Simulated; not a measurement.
System: ZnW, space group Fm-3m, 2 atoms in the cell, a structure borrowed from another compound.

Space group Fm-3m (No. 225). a = 4.602 Å, b = 4.602 Å, c = 4.602 Å, α = 90.00°, β = 90.00°, γ = 90.00°
```
atom  site  symmetry       x       y       z
  Zn    4a      m-3m  0.0000  0.0000  0.0000
   W    4b      m-3m  0.5000  0.0000  0.0000
```

Computed with an electronic-structure code: DFT with r2SCAN, PAW plane waves, no spin polarisation, 10×10×10 k mesh, 500 eV cutoff, cold smearing of 0.11 eV.

What will the band structure look like? The path is Γ–X–U–K–Γ–L–W–X.

A metal: 2 bands cross the Fermi level along this path. Bands cross the Fermi level on Γ–X, X–U, K–Γ and W–X, and not on U–K, Γ–L and L–W. At Γ the nearest levels lie 0.52 eV below and 1.54 eV above the Fermi level.

The structure was built from a prototype or by substitution, so it need not be a known phase. The cell is at 87 GPa in this functional. Spin-orbit coupling is left out, which matters for W.

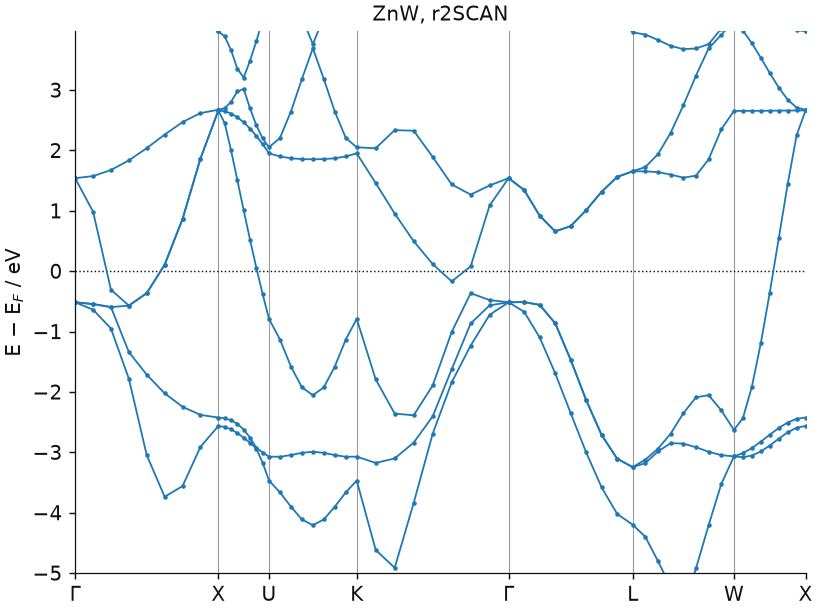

Band structure. Energies are counted from the Fermi level. The path runs straight from each named point to the next.

Time and hardware: the run behind this (2 atoms in its input) took 41 s of wall time on one thread (processor not recorded). The program was a development build.
